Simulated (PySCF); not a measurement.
Consider C$_{5}$H$_{9}$B (SMILES BC=C1CCC1).

```xyz
15

B     2.6014   -0.3386   -0.2407
C     1.3081    0.1802   -0.8775
C     0.1044    0.1196   -0.2977
C    -1.2717    0.5542   -0.7211
C    -1.8200    0.0289    0.6181
C    -0.3973   -0.4041    1.0179
H     3.6175   -0.2492   -0.8146
H     2.5772   -0.8265    0.8229
H     1.3283    0.6346   -1.8646
H    -1.6489    0.0458   -1.6086
H    -1.3746    1.6284   -0.8758
H    -2.2526    0.7959    1.2568
H    -2.5288   -0.7905    0.5215
H     0.0139    0.1050    1.8880
H    -0.2612   -1.4757    1.1535
```

Geometry: GFN2-xTB.

Computed with PBE0/pcSseg-1, SCF density, gas phase, non-relativistic in PySCF 2.14.0.

Q: Predict the electron density and electron localisation function between the atoms.

A: C–C (1.34 Å): the density is about 2.3 e/Å³ at the midpoint; the ELF peaks at about 0.95 between the atoms; a multiple bond.
C–B (1.53 Å): ρ is about 1.5 e/Å³ halfway; the ELF peaks at about 0.95 between the atoms, as expected for a covalent bond.
C–H (1.09 Å): ρ at the midpoint is about 2 e/Å³; the ELF climbs to about 1 towards the hydrogen, as it does in any bond to H: a covalent bond by its length.
C–C (1.50 Å): ρ at the midpoint is about 1.7 e/Å³; the ELF peaks at about 0.95 between the atoms; a shared electron pair.

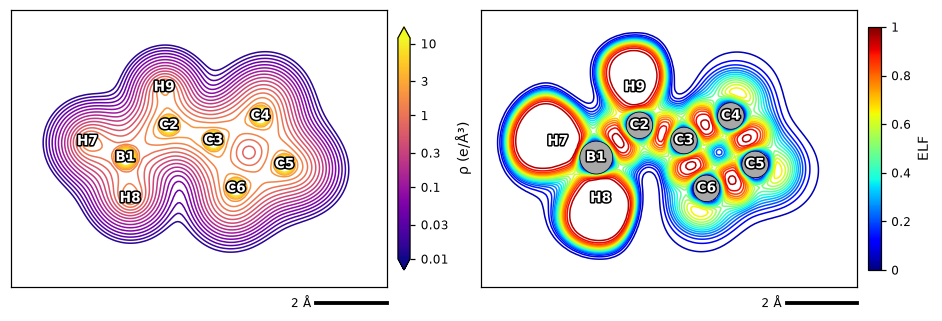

Computed electron density and electron localisation function on the plane of atoms H7, B1 and H8, in this order. Grey discs cover the atomic cores in the ELF map. 

Time and hardware: the PBE0/pcSseg-1 NMR shielding run behind this (15 atoms in its input) needed 35 s of wall time on one thread of Arm Neoverse N1, with a peak memory of 0.7 GiB. The host was shared with other jobs, which can slow a run.
